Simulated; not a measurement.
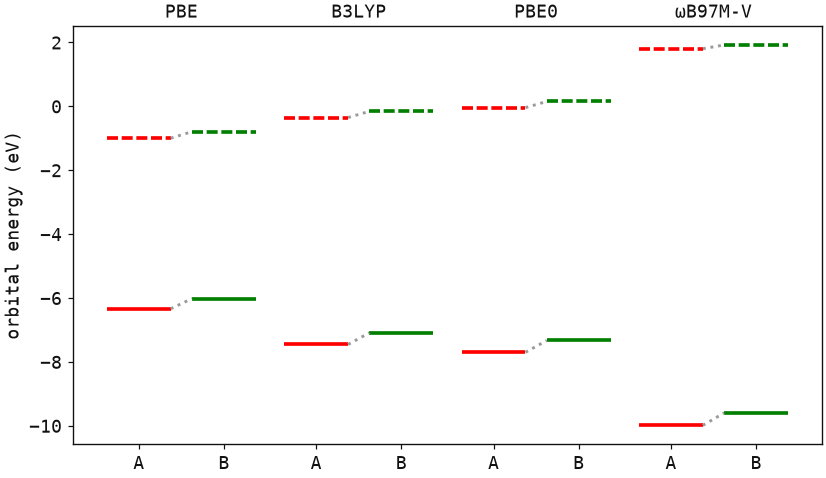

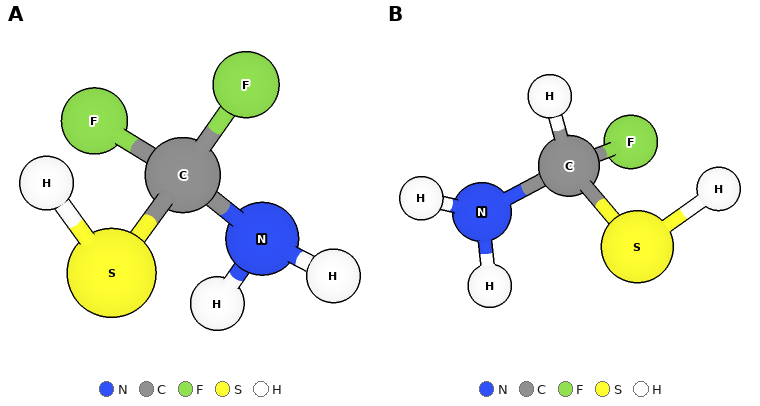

One change: A, CH₃F₂NS (SMILES NC(F)(F)S), becomes B, CH₄FNS (SMILES N[C@H](F)S). F on C is replaced by H. HOMO (solid) and LUMO (dashed) computed in def2-TZVPP at PBE0-D4/def2-TZVP geometries, both minima by their frequencies, gas phase. Empty levels above zero depend strongly on the basis.

What does the change do to HOMO and LUMO?

PBE: the HOMO rises by 0.32 eV, the LUMO rises by 0.20 eV, and the separation goes from 5.34 to 5.23 eV. B3LYP: the HOMO rises by 0.36 eV, the LUMO rises by 0.19 eV, and the separation goes from 7.10 to 6.93 eV. PBE0: the HOMO rises by 0.37 eV, the LUMO rises by 0.19 eV, and the separation goes from 7.66 to 7.48 eV. ωB97M-V: the HOMO rises by 0.39 eV, the LUMO rises by 0.12 eV, and the separation goes from 11.79 to 11.52 eV.

Do the functionals agree on the effect?

They agree on the direction for both levels; the HOMO shift lies between 0.32 and 0.39 eV and the LUMO shift between 0.12 and 0.20 eV, while the separations themselves differ by up to 6.5 eV between functionals.
